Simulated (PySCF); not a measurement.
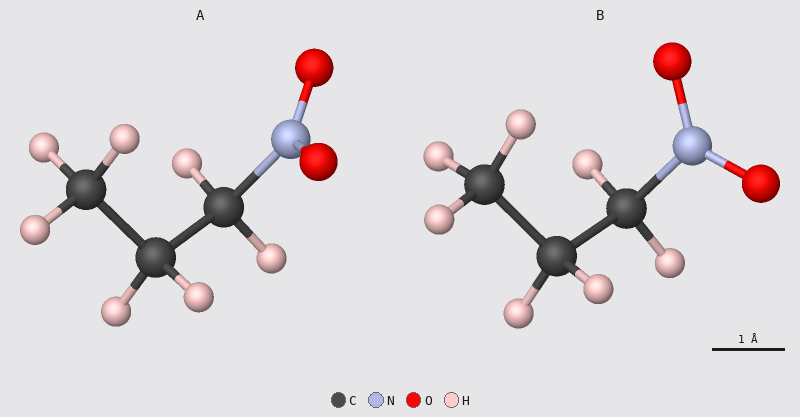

Two geometries of C₃H₇NO₂, drawn at one scale. One is the start of a relaxation, the other its converged end. The picture is a ball-and-stick view, seen at a tilt.

These are results of PBE0-D3(BJ)/def2-SVP geometry optimisation, gas phase (PySCF 2.14.0, density-fitted response routines), not measurements. 

> Which of the two is the end point?

Structure A is the relaxed one. The start comes from GFN2-xTB. An O atom moves most after the best rigid fit: 0.93 Å. Largest moves by element: O 0.93 Å, H 0.34 Å, C 0.12 Å, N 0.10 Å. Near-neighbour distances that change, for instance: C–N 1.472 → 1.502 Å, C–C 1.533 → 1.512 Å, C–H 1.087 → 1.101 Å. Bond angles that change, for instance: C–C–N 108.6° → 112.6°, N–C–H 108.3° → 105.2°, C–C–H 110.6° → 113.5°. Among other motions, groups turn about C–N by about 50°. After 16 geometry steps the energy has fallen by 1.58 kcal/mol. Cost: 59 s on 1 thread of Intel(R) Xeon(R) 6975P-C, with other jobs on the host.
